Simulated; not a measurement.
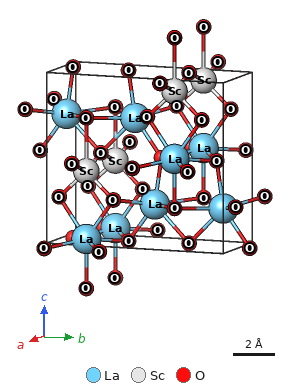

Starting structure of solid La₃ScO₆ (built on the A-type host type). A ball-and-stick model of the conventional cell (2 times the calculation's cell), seen slightly off an axis. Lengths and directions refer to the drawn axes.

Method: DFT, r2SCAN, plane waves, PAW.

Input
```yaml
crystal:
  lattice:
    - [6.3955815697, 0.0, 0.2912672974]
    - [0.0, 3.9025275548, 0.0]
    - [0.3244522676, 0.0, 6.3945482396]
  atoms:
    - { symbol: La, position: [0.8527023809, 0.5, 0.3086123566] }
    - { symbol: Sc, position: [0.3403754157, 0.0, 0.2095997148] }
    - { symbol: O, position: [0.2631393813, 0.5, 0.2868453243] }
    - { symbol: O, position: [0.6525094303, 0.0, 0.2047570691] }
    - { symbol: O, position: [-0.0728442201, 0.5, -0.0639914981] }
    - { symbol: La, position: [0.7366048663, 0.0, 0.8134164514] }
    - { symbol: La, position: [0.2413968225, 0.5, 0.697275864] }
    - { symbol: O, position: [0.3452467323, 0.0, 0.8974846135] }
    - { symbol: O, position: [0.6140083124, 0.5, 0.6228433988] }
    - { symbol: O, position: [0.0268608784, 0.0, 0.5231566857] }
kpoints:
  mp_grid: { grid: [4, 6, 4] }
hamiltonian:
  xc: r2scan
scf:
  occupations: { method: fermi_dirac, width: 0.02 }
relax:
  f_tol: 0.005
  cell: {}
```

Command:
```bash
dft run input.yaml --threads 4 --pin off --max-ram 6451MiB --backend cpu --events-out ev --progress --plain --runs-dir out
```

### Predict the outcome.

Over 6 accepted moves (8 points after the start) the energy falls by 12.8 meV per cell of the calculation. Largest force component: 0.08 eV/Å at the start, 0.00092 eV/Å at the end. The pressure goes from −1.52 to 0.01 GPa. The line search rejected the trial step at point 1 of the run. The SCF was repeated once at an unchanged geometry on a basis and grid sized afresh for the cell, which shifted the energy by 1.0 meV per cell of the calculation at most. The atom that moves furthest relative to the cell is O10 (0.048 Å along −c). By element the largest moves are O 0.048 Å, Sc 0.031 Å, La 0.009 Å. The volume changes by −1.3 %, with a 3.903 → 3.914 Å (+0.3 %), b 9.479 → 9.436 Å (−0.5 %), c 8.609 → 8.508 Å (−1.2 %). Near-neighbour distances that change, for instance: Sc2–O10 2.699 → 2.588 Å, La6–O10 2.499 → 2.526 Å, La1–O5 2.388 → 2.367 Å, La1–O9 2.407 → 2.389 Å. Among the angles between lasting bonds that change: O3–Sc2–O3 142.4° → 145.3°, Sc2–O3–Sc2 142.4° → 145.3°. The space group stays Amm2 (No. 38).

Final geometry:

```
CELL_PARAMETERS angstrom
6.34510 0.00000 0.31164
0.00000 3.91375 0.00000
0.34459 0.00000 6.34340
ATOMIC_POSITIONS crystal
La 0.85323 0.50000 0.30794
Sc 0.33671 0.00000 0.21329
O 0.26495 0.50000 0.28505
O 0.65140 0.00000 0.20689
O 0.92534 0.50000 0.93490
La 0.73559 0.00000 0.81441
La 0.24206 0.50000 0.69677
O 0.34311 0.00000 0.89860
O 0.61510 0.50000 0.62466
O 0.03251 0.00000 0.51749
```

The end point in the same view:

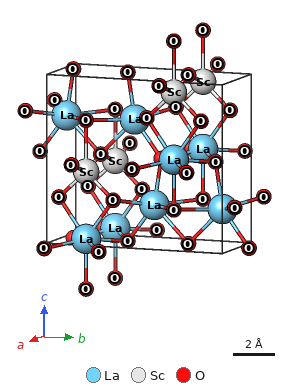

A run of the r2SCAN relaxation behind this (10 atoms in its input) took 2.3 min (wall time) on 4 threads of Arm Neoverse V1, with a peak memory of 0.9 GiB. The machine was shared with other jobs. The program was a development build.
